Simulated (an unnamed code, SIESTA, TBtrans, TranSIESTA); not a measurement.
# B chain with two Si atoms in line (relaxed at zero bias, lead layers held): electron transport, part 3 of 5

Aim: how much does the transmission of B chain with two Si atoms in line (relaxed at zero bias, lead layers held) hang on the level of theory? The current runs along the third cell vector; the first and last atoms are layers of the leads.

SIESTA 5.4.2, the unnamed code, TranSIESTA 5.4.2 and TBtrans 5.4.2; PBE, numerical atomic orbitals (DZP), PseudoDojo norm-conserving files converted to PSML; other levels are named step by step (the session's first sound run).

So far, transmission at the Fermi level: step 3 (the same cell by plane waves) 1.98.

### Step 5. The junction at zero bias, case PBE, DZP

This step: PBE, numerical atomic orbitals (DZP), PseudoDojo norm-conserving files converted to PSML; open system by non-equilibrium Green functions (TranSIESTA 5.4.2).

System of this step: B chain with two Si atoms in line as built, then relaxed. The cell holds 16 atoms: 14 B and 2 Si. Cell: a = 9.000 Å, b = 9.000 Å, c = 26.075 Å, α = 90.0°, β = 90.0°, γ = 90.0°. Regions: left electrode layer, 5 atoms (5 B); scattering region, 6 atoms (4 B and 2 Si); right electrode layer, 5 atoms (5 B). Vacuum lies along a and b. The structure's axis is c.

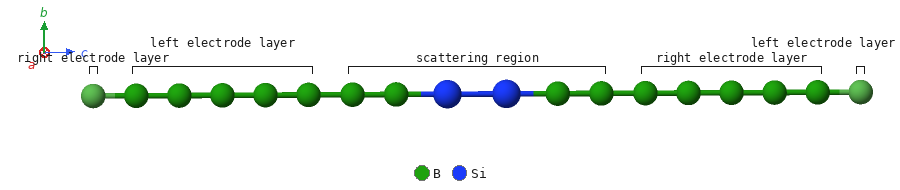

The cell of this step (boron green, silicon blue). Some periodic images of atoms are drawn too.

Now the junction itself. A periodic cycle gives a start, then the density is found from Green functions with open boundaries, summed on a complex contour that starts below the deepest valence shell.

The input, DEV.fdf:

```
SystemLabel DEV
NumberOfAtoms 16
NumberOfSpecies 2
%block ChemicalSpeciesLabel
  1 5 B
  2 14 Si
%endblock ChemicalSpeciesLabel
LatticeConstant 1.0 Ang
%block LatticeVectors
  9.000000 0.000000 0.000000
  0.000000 9.000000 0.000000
  0.000000 0.000000 26.074800
%endblock LatticeVectors
AtomicCoordinatesFormat Ang
%block AtomicCoordinatesAndAtomicSpecies
  4.500000 4.500000 0.775000 1
  4.500000 4.500000 2.325000 1
  4.500000 4.500000 3.875000 1
  4.500000 4.500000 5.425000 1
  4.500000 4.500000 6.975000 1
  4.500000 4.500000 8.559512 1
  4.500000 4.500000 10.129823 1
  4.500000 4.500000 11.974135 2
  4.500000 4.500000 14.100650 2
  4.500000 4.500000 15.944968 1
  4.500000 4.500000 17.515280 1
  4.500000 4.500000 19.099800 1
  4.500000 4.500000 20.649800 1
  4.500000 4.500000 22.199800 1
  4.500000 4.500000 23.749800 1
  4.500000 4.500000 25.299800 1
%endblock AtomicCoordinatesAndAtomicSpecies
XC.Functional GGA
XC.Authors PBE
PAO.BasisSize DZP
PAO.EnergyShift 0.01 Ry
PAO.SplitNorm 0.15
Mesh.Cutoff 250 Ry
ElectronicTemperature 300 K
Spin non-polarized
MaxSCFIterations 200
SCF.MustConverge true
SCF.DM.Tolerance 0.002
SCF.H.Tolerance 0.03 eV
TS.SCF.DM.Tolerance 0.0001
TS.SCF.H.Tolerance 2.205e-04 Ry
SCF.Mixer.Method Pulay
SCF.Mixer.Weight 0.1
SCF.Mixer.History 10
WriteMullikenPop 1
%block kgrid.MonkhorstPack
  1 0 0 0.0
  0 1 0 0.0
  0 0 6 0.0
%endblock kgrid.MonkhorstPack
%block TS.Elecs
  Left
  Right
%endblock TS.Elecs
%block TS.Elec.Left
  HS ELEC.TSHS
  DM-init bulk
  chemical-potential Left
  semi-inf-direction -A3
  electrode-position 1
  bulk true
  Eta 0.0001 eV
  Out-of-core true
  tbt.Out-of-core false
%endblock TS.Elec.Left
%block TS.Elec.Right
  HS ELEC.TSHS
  DM-init bulk
  chemical-potential Right
  semi-inf-direction +A3
  electrode-position end -1
  bulk true
  Eta 0.0001 eV
  Out-of-core true
  tbt.Out-of-core false
%endblock TS.Elec.Right
%block TS.ChemPots
  Left
  Right
%endblock TS.ChemPots
%block TS.ChemPot.Left
  mu V/2
  contour.eq
    begin
      C-Left
      T-Left
    end
%endblock TS.ChemPot.Left
%block TS.Contour.C-Left
  part circle
  from -30.0 eV + V/2 to -10 kT + V/2
  points 25
  method g-legendre
%endblock TS.Contour.C-Left
%block TS.Contour.T-Left
  part tail
  from prev to inf
  points 10
  method g-fermi
%endblock TS.Contour.T-Left
%block TS.ChemPot.Right
  mu -V/2
  contour.eq
    begin
      C-Right
      T-Right
    end
%endblock TS.ChemPot.Right
%block TS.Contour.C-Right
  part circle
  from -30.0 eV - V/2 to -10 kT - V/2
  points 25
  method g-legendre
%endblock TS.Contour.C-Right
%block TS.Contour.T-Right
  part tail
  from prev to inf
  points 10
  method g-fermi
%endblock TS.Contour.T-Right
TS.Elecs.Neglect.Principal true
TS.Contours.Eq.Pole 2.5 eV
%block TS.Contours.nEq
  neq
%endblock TS.Contours.nEq
%block TS.Contour.nEq.neq
  part line
  from -|V|/2 - 5 kT to |V|/2 + 5 kT
  delta 0.02 eV
  method mid-rule
%endblock TS.Contour.nEq.neq
SaveElectrostaticPotential true
DM.UseSaveDM true
SolutionMethod transiesta
TS.Voltage 0 eV
TS.SCF.dQ.Converge false
TS.Contours.nEq.Eta 0.005 eV
```

Started as:

```bash
$ OMP_NUM_THREADS=1 mpirun -n 2 siesta DEV.fdf > dzp.scf0.out
```

What it wrote:

```text
[set-up: chosen lines alone; mixer, timer, moment and ruler lines and repeats of a warning are left out throughout]
                           *  WELCOME TO SIESTA  *
reinit: Reading from file DEV.fdf
reinit: System Label: DEV
# WARNING: This information might be incomplete!
siesta: System type = chain
initatomlists: Number of atoms, orbitals, and projectors:     16   208   148
redata: Spin configuration                          = none
redata: Mesh Cutoff                                 =   250.0000 Ry
redata: Max. number of SCF Iter                     =      200
Total number of electrons:    50.000000
siesta: k-grid: Number of k-points = 4
ts: Voltage                                         =    0.0000 Volts
ts: Electronic temperature                          =  300.000000 K
ts: Solution method                                 =    BTD
ts:           >> Electrodes <<
ts: >> Left
ts:   Semi-infinite direction for electrode         = negative wrt. E3
ts:   Chemical shift                                =    0.000000 eV
ts:   Electronic temperature                        =  300.000000 K
ts:   Bulk H, S in electrode region                 =    T
ts: >> Right
ts:   Semi-infinite direction for electrode         = positive wrt. E3
ts:   Chemical shift                                =    0.000000 eV
ts:   Electronic temperature                        =  300.000000 K
ts:   Bulk H, S in electrode region                 =    T
ts:            >> Residual contour <<
ts:    Number of poles                              =   16
ts:          >> Equilibrium contour <<
 Left principal cell is perfect!
 Right principal cell is perfect!
Attempting to read DM, EDM from TSDE file... Failed...
Attempting to read DM from file... Failed...
transiesta: Initialization run using siesta
InitMesh: MESH = 90 x 90 x 250 = 2025000
InitMesh: Mesh cutoff (required, used) =   250.000   254.062 Ry
[...]
iscf     Eharris(eV)        E_KS(eV)     FreeEng(eV)     dDmax    Ef(eV) dHmax(eV)
   scf:    1    -1207.668372    -1275.546652    -1275.583120  1.957556 -6.344195 30.846793
   scf:    2    -1178.153842    -1285.006489    -1285.026265  0.316322 -6.928132 29.168747
   scf:    3    -1322.956209    -1315.449963    -1315.464572  0.059967 -6.497582  6.600661
   scf:    4    -1316.910049    -1316.383594    -1316.397515  0.018941 -6.350876  4.295578
   scf:    5    -1317.136708    -1316.814918    -1316.828533  0.018472 -6.098670  2.727584
   scf:    6    -1317.444710    -1317.192607    -1317.206080  0.032043 -5.587207  1.043417
   scf:    7    -1317.269129    -1317.245897    -1317.259331  0.009270 -5.459512  0.166780
   scf:    8    -1317.250198    -1317.249246    -1317.262719  0.002271 -5.471997  0.061326
   scf:    9    -1317.250154    -1317.249838    -1317.263314  0.000888 -5.476770  0.056758
   scf:   10    -1317.248442    -1317.249501    -1317.262982  0.002371 -5.492578  0.085917
   scf:   11    -1317.249450    -1317.249475    -1317.262957  0.000014 -5.492522  0.086938
   scf:   12    -1317.250353    -1317.250400    -1317.263864  0.001867 -5.503286  0.034322
   scf:   13    -1317.250499    -1317.250498    -1317.263967  0.000343 -5.506252  0.005442
SCF Convergence by DM+H criterion
max |DM_out - DM_in|         :     0.0003428541
max |H_out - H_in|      (eV) :     0.0054416196
SCF cycle converged after 13 iterations
[...]
*  WELCOME TO TRANSIESTA  *
[...]
transiesta: Initializing bulk DM in electrodes.
[...]
transiesta: Charge distribution, target =     50.00000
Total charge                  [Q]  :     49.97863
Device                        [D]  :     18.52428
Left                          [E1] :    13.66241
Left                 / device [C1] :     1.39597
Right                         [E2] :    13.66241
Right                / device [C2] :     1.39597
Other                         [O]  :      1.33759
Excess charge                [dQ]  : -2.13676E-02
ts-q:         D        E1        C1        E2        C2         dQ
ts-q:    18.543    13.662     1.439    13.662     1.439  0.835E-01
[...]
iscf     Eharris(eV)        E_KS(eV)     FreeEng(eV)     dDmax    Ef(eV) dHmax(eV)
ts-scf:    1    -1833.619432    -1832.129654    -1832.129654  0.083457 -5.506252  0.562473
ts-q:    18.363    13.662     1.383    13.662     1.383 -0.210E+00
ts-scf:    2    -1825.527462    -1828.951523    -1828.951523  0.106291 -5.506252  0.944698
ts-q:    18.513    13.662     1.415    13.662     1.415  0.453E-02
ts-scf:    3    -1833.236260    -1831.111627    -1831.111627  0.054621 -5.506252  0.130849
ts-q:    18.498    13.662     1.411    13.662     1.411 -0.165E-01
ts-scf:    4    -1830.757936    -1830.936924    -1830.936924  0.005281 -5.506252  0.042074
ts-q:    18.494    13.662     1.409    13.662     1.409 -0.264E-01
ts-scf:    5    -1830.713209    -1830.826078    -1830.826078  0.003947 -5.506252  0.034951
ts-q:    18.494    13.662     1.408    13.662     1.408 -0.284E-01
ts-scf:    6    -1830.823094    -1830.824793    -1830.824793  0.002799 -5.506252  0.031617
ts-q:    18.494    13.662     1.408    13.662     1.407 -0.288E-01
ts-scf:    7    -1830.824338    -1830.824638    -1830.824638  0.001962 -5.506252  0.038077
ts-q:    18.495    13.662     1.407    13.662     1.407 -0.293E-01
ts-scf:    8    -1830.833198    -1830.828995    -1830.828995  0.002755 -5.506252  0.013038
ts-q:    18.497    13.662     1.409    13.662     1.409 -0.231E-01
ts-scf:    9    -1830.954984    -1830.891450    -1830.891450  0.002199 -5.506252  0.021689
ts-q:    18.492    13.662     1.406    13.662     1.406 -0.336E-01
ts-scf:   10    -1830.635114    -1830.764403    -1830.764403  0.004933 -5.506252  0.036753
ts-q:    18.495    13.662     1.408    13.662     1.408 -0.272E-01
ts-scf:   11    -1830.918518    -1830.840897    -1830.840897  0.002836 -5.506252  0.001712
ts-q:    18.495    13.662     1.408    13.662     1.408 -0.269E-01
ts-scf:   12    -1830.848342    -1830.844589    -1830.844589  0.000123 -5.506252  0.000200
ts-q:    18.495    13.662     1.408    13.662     1.408 -0.269E-01
ts-scf:   13    -1830.844973    -1830.844779    -1830.844779  0.000013 -5.506252  0.000174
SCF Convergence by DM+H criterion
max |DM_out - DM_in|         :     0.0000126857
max |H_out - H_in|      (eV) :     0.0001735400
     Q(TS) - Q(dev)          :    -0.0268682823
SCF cycle converged after 13 iterations
[...]
siesta: E_KS(eV) =            -1317.1096
[...]
Max    0.905867    constrained
[...]
Max    0.139551    constrained
[...]
transiesta: Charge distribution, target =     50.00000
Total charge                  [Q]  :     49.97313
Device                        [D]  :     18.49544
Left                          [E1] :    13.66241
Left                 / device [C1] :     1.40764
Right                         [E2] :    13.66241
Right                / device [C2] :     1.40764
Other                         [O]  :      1.33759
Excess charge                [dQ]  : -2.68683E-02
[...]
siesta: Final energy (eV):
siesta:  Band Struct. =    -475.903322
siesta:       Kinetic =     751.882375
siesta:       Hartree =    1346.436252
siesta:         Edftu =       0.000000
siesta:       Eso     =       0.000000
siesta:    Ext. field =       0.000000
siesta:         Exch. =    -458.122271
siesta:         Corr. =     -51.558518
siesta:     Bulk bias =       0.000000
siesta:   Exch.-corr. =    -509.680788
siesta:  Ion-electron =   -3336.992791
siesta:       Ion-ion =     431.245327
siesta:       Ekinion =       0.000000
siesta: D3 dispersion =       0.000000
siesta:         Total =   -1317.109625
ts:         E-dN  =       0.000000
ts:     Band Stru =    -210.833153
ts:       Kinetic =     280.750835
ts:      Ion-elec =   -3379.596405
ts:         Total =   -1830.844779
siesta:         Fermi =      -5.506252
siesta: Atomic forces (eV/Ang):
siesta:      1    0.000000    0.000000    0.004684
siesta:      2    0.000000   -0.000000    0.004588
siesta:      3   -0.000000   -0.000000   -0.006579
siesta:      4   -0.000000   -0.000000   -0.054061
siesta:      5    0.000000    0.000000    0.905679
siesta:      6   -0.000000   -0.000000    0.139551
siesta:      7    0.000000    0.000000   -0.008665
siesta:      8   -0.000000   -0.000000   -0.016397
siesta:      9    0.000000    0.000000    0.016553
siesta:     10   -0.000000   -0.000000    0.008577
siesta:     11    0.000000    0.000000   -0.139398
siesta:     12    0.000000   -0.000000   -0.905867
siesta:     13    0.000000   -0.000000    0.054046
siesta:     14    0.000000    0.000000    0.006574
siesta:     15    0.000000    0.000000   -0.004594
siesta:     16   -0.000000    0.000000   -0.004690
siesta: ----------------------------------------
siesta:    Tot   -0.000000   -0.000000    0.000000
[...]
WARNING: BASIS_ENTHALPY and BASIS_HARRIS_ENTHALPY files are deprecated. They will be removed in future releases.
[...]
Mulliken Atomic Populations:
Atom #   charge [q] valence [e]  Species
     1     0.000000    3.000000  B
     2     0.000001    2.999999  B
     3    -0.000403    3.000403  B
     4    -0.015052    3.015052  B
     5    -0.019572    3.019572  B
     6    -0.014727    3.014727  B
     7     0.056798    2.943202  B
     8     0.006386    3.993614  Si
     9     0.006387    3.993613  Si
    10     0.056798    2.943202  B
    11    -0.014725    3.014725  B
    12    -0.019570    3.019570  B
    13    -0.015053    3.015053  B
    14    -0.000403    3.000403  B
    15     0.000001    2.999999  B
    16    -0.000000    3.000000  B
--------------------
 Total     0.026868
[...]
dhscf: Vacuum level (max, mean) =   -0.146577   -0.257175 eV
[...]
Job completed
Job completed
```

This step gave:

| Property | Result |
| --- | --- |
| orbitals | 208 |
| excess charge of the open region | -0.0269 e |

The open region is not held to a fixed charge; it ends 0.027 electron under neutrality, which is small.

### Step 6. Transmission at zero bias, case PBE, DZP

This step: PBE, numerical atomic orbitals (DZP), PseudoDojo norm-conserving files converted to PSML; open system by non-equilibrium Green functions (TBtrans 5.4.2).

T(E) comes from the Green function of the saved Hamiltonian with both leads attached, energy by energy.

The input, TBT.fdf:

```
TS.Voltage 0 eV
%block TBT.k
  1 0 0 0.0
  0 1 0 0.0
  0 0 1 0.0
%endblock TBT.k
%block TBT.Contour.line
  from -2.0125 eV to 2.0125 eV
  delta 0.025 eV
  method mid-rule
%endblock TBT.Contour.line
TBT.T.Bulk true
TBT.DOS.Gf true
TBT.T.Eig 3
TBT.Elecs.Eta 0.0001 eV
TBT.DOS.A true
TBT.Current.Orb true
%include DEV.fdf
```

Started as:

```bash
$ OMP_NUM_THREADS=1 mpirun -n 2 tbtrans TBT.fdf > dzp.tbt0.out
```

What it wrote:

```text
[set-up: chosen lines alone; mixer, timer, moment and ruler lines and repeats of a warning are left out throughout]
                           *  WELCOME TO TBtrans  *
reinit: Reading from file TBT.fdf
reinit: System Label: DEV
tbt: Number of transport k-points = 1
tbt: Electronic temperature (reference)             =  300.0000 K
tbt: No applied bias
tbt:           >> Electrodes <<
tbt: >> Left
tbt:   Chemical shift                               =    0.000000 eV
tbt:   Electronic temperature                       =  300.000000 K
tbt:   Electrode self-energy imaginary Eta          =  0.1000E-03 eV
tbt: >> Right
tbt:   Chemical shift                               =    0.000000 eV
tbt:   Electronic temperature                       =  300.000000 K
tbt:   Electrode self-energy imaginary Eta          =  0.1000E-03 eV
ts:              >> TBtrans contour <<
 Left principal cell is perfect!
 Right principal cell is perfect!
Region (6): [A]-device
  [ 6 -- 11 ]
  [ 1 -- 5 ]
  [ 6 -- 9 ]
  [ 12 -- 16 ]
  [ 8 -- 11 ]
Region (3): [TRI] device region
tbt: Estimated file size of DEV.TBT.nc: 3.415 MB
[...]
Currents (ensure entire Fermi function window):
Left -> Right, V [V] / I [A]:  0.00000     V /  0.00000     A
Left -> Right, V [V] / P [W]:  0.00000     V /  0.00000     W
```

This step gave:

```
transmission at the Fermi level : 1.977
open channels of the lead       : 1.999
conductance                     : 1.978 G₀
thermopower                     : -0.1195 μV/K
```

One spin; set to 0 where a lead has no channel. Transmission against energy, zero at the Fermi level:

| energy (eV) | transmission |
| --- | --- |
| -2.0000 | 0 |
| -1.7500 | 0 |
| -1.5000 | 0 |
| -1.2500 | 0 |
| -1.0000 | 0 |
| -0.7500 | 1.79 |
| -0.5000 | 2.00 |
| -0.2500 | 1.98 |
| 0.0000 | 1.98 |
| 0.2500 | 1.99 |
| 0.5000 | 2.00 |
| 0.7500 | 2.00 |
| 1.0000 | 1.99 |
| 1.2500 | 1.97 |
| 1.5000 | 1.96 |
| 1.7500 | 1.95 |
| 2.0000 | 1.96 |

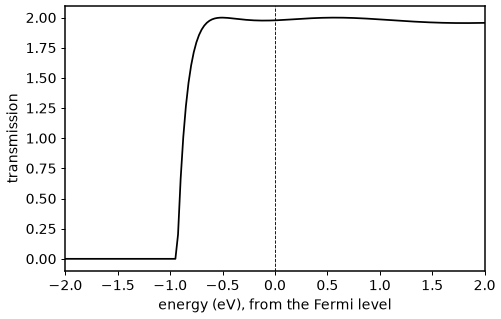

Transmission against energy.

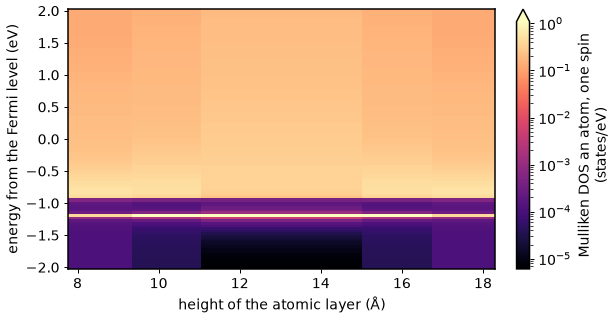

Mulliken DOS an atom, one spin over height of the atomic layer and energy from the Fermi level.

One spin. The open channels of the lead by energy, zero at the Fermi level:

| energy (eV) | open channels of the lead |
| --- | --- |
| -1.000 | 1.7e-7 |
| -0.500 | 2.00 |
| 0.000 | 2.00 |
| 0.500 | 2.00 |
| 1.000 | 2.00 |
| 1.500 | 2.00 |
| 2.000 | 2.00 |

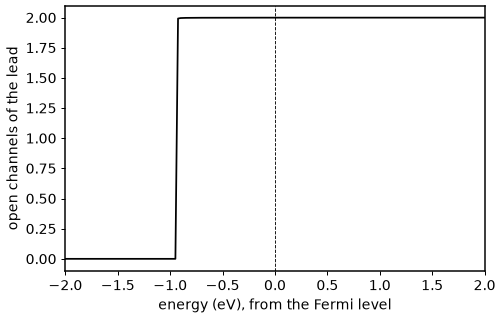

Open channels of the lead against energy.

The density of states, device has structure finer than the step of the table below, so its rows give means over 0.2 eV, whole bins alone (the curve runs from -2 to 2 eV). Peaks (eV: height): -1.20: 8.45, -0.80: 2.79.

One spin; device region. Density of states, device against energy, zero at the Fermi level; means over each step:

| energy (eV) | density of states, device (states/eV) |
| --- | --- |
| -1.4 | 5.8e-4 |
| -1.2 | 1.06 |
| -1.0 | 0.274 |
| -0.8 | 2.66 |
| -0.6 | 2.41 |
| -0.4 | 1.96 |
| -0.2 | 1.67 |
| 0.0 | 1.51 |
| 0.2 | 1.41 |
| 0.4 | 1.34 |
| 0.6 | 1.28 |
| 0.8 | 1.22 |
| 1.0 | 1.16 |
| 1.2 | 1.10 |
| 1.4 | 1.05 |
| 1.6 | 1.00 |
| 1.8 | 0.970 |

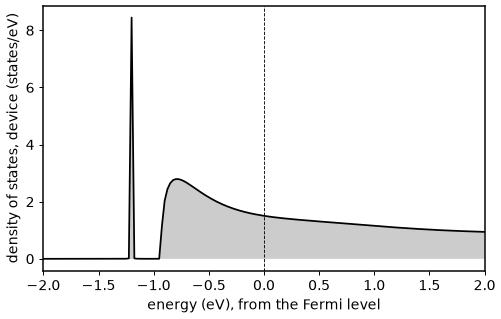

Density of states, device, plotted against energy.

The eigenchannel transmission by energy, zero at the Fermi level:

| energy (eV) | channel 1 | channel 2 | channel 3 |
| --- | --- | --- | --- |
| -2.000 | 1.9e-10 | 4.3e-11 | 3.3e-13 |
| -1.800 | 1.8e-10 | 1.3e-11 | 3.6e-13 |
| -1.600 | 1.8e-10 | 5.5e-12 | 4.0e-12 |
| -1.400 | 1.8e-10 | 9.9e-11 | 9.9e-11 |
| -1.200 | 3.8e-5 | 3.8e-5 | 1.8e-10 |
| -1.000 | 6.0e-8 | 6.0e-8 | 1.8e-10 |
| -0.800 | 0.802 | 0.802 | 1.8e-10 |
| -0.600 | 0.993 | 0.993 | 1.8e-10 |
| -0.400 | 0.997 | 0.997 | 1.8e-10 |
| -0.200 | 0.989 | 0.989 | 1.8e-10 |
| 0.000 | 0.989 | 0.989 | 1.8e-10 |
| 0.200 | 0.994 | 0.994 | 1.7e-10 |
| 0.400 | 0.998 | 0.998 | 1.7e-10 |
| 0.600 | 1.000 | 1.000 | 1.7e-10 |
| 0.800 | 0.998 | 0.998 | 1.7e-10 |
| 1.000 | 0.993 | 0.993 | 1.7e-10 |
| 1.200 | 0.987 | 0.987 | 1.7e-10 |
| 1.400 | 0.982 | 0.982 | 1.7e-10 |
| 1.600 | 0.979 | 0.979 | 1.7e-10 |
| 1.800 | 0.977 | 0.977 | 1.7e-10 |
| 2.000 | 0.978 | 0.978 | 1.7e-10 |

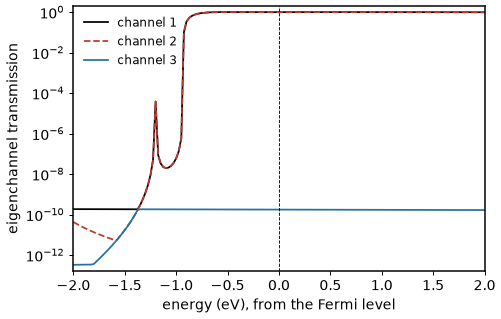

Eigenchannel transmission, plotted against energy.

The conductance is 1.98 G0. The largest eigenchannels at the Fermi level pass 0.99 and 0.99. By hand: With G0 = 2e²/h = 77.48 µS, G = 1.98 × 77.48 µS = 153 µS, a resistance of 6.53 kΩ.

### Step 7. The junction at zero bias, case basis SZ

This step: PBE, numerical atomic orbitals (SZ), PseudoDojo norm-conserving files converted to PSML; open system by non-equilibrium Green functions (TranSIESTA 5.4.2).

Changed here: basis SZ. A smaller basis is cheaper as a rule and a larger one more complete; the conductance shows what that is worth. The electrode was run again at this level first.

DEV.fdf, as its differences from that of step 5:

```diff
@@ -34,3 +34,3 @@
 XC.Authors PBE
-PAO.BasisSize DZP
+PAO.BasisSize SZ
 PAO.EnergyShift 0.01 Ry
```

Started as:

```bash
$ OMP_NUM_THREADS=1 mpirun -n 2 siesta DEV.fdf > sz.scf0.out
```

What it wrote:

```text
[...]
initatomlists: Number of atoms, orbitals, and projectors:     16    64   148
siesta: k-grid: Number of k-points = 4
ts: Voltage                                         =    0.0000 Volts
Attempting to read DM, EDM from TSDE file... Failed...
Attempting to read DM from file... Failed...
InitMesh: MESH = 90 x 90 x 250 = 2025000
[...]
iscf     Eharris(eV)        E_KS(eV)     FreeEng(eV)     dDmax    Ef(eV) dHmax(eV)
[...]
ts-scf:    7    -1767.778139    -1767.791307    -1767.791307  0.000290 -7.095026  0.006368
[...]
ts-q:    18.676    13.738     1.252    13.738     1.252 -0.836E-01
ts-scf:   10    -1767.793512    -1767.795232    -1767.795232  0.000085 -7.095026  0.000113
[...]
SCF Convergence by DM+H criterion
max |DM_out - DM_in|         :     0.0000851735
max |H_out - H_in|      (eV) :     0.0001133107
     Q(TS) - Q(dev)          :    -0.0836267270
SCF cycle converged after 10 iterations
Total charge                  [Q]  :     49.91637
Excess charge                [dQ]  : -8.36267E-02
siesta:         Total =   -1303.238884
siesta:         Fermi =      -7.095026
dhscf: Vacuum level (max, mean) =    0.010679   -0.218807 eV
Job completed
```

The open region is not held to a fixed charge; it ends 0.084 electron under neutrality, which can shift levels.

[end of part 3 of 5]

[Logs are printed without paths, hosts, clocks, repeated set-up lines and the standing remarks that a program may print on its own settings, such as how far it seeks lower states.]

[Hosts, paths, dates, database ids (printed as entryN), source tags and the programs' standing remarks are cut or masked in the printed files.]

[The hand estimate by Mott's formula is printed only where it lies within 25 % of the full integral.]
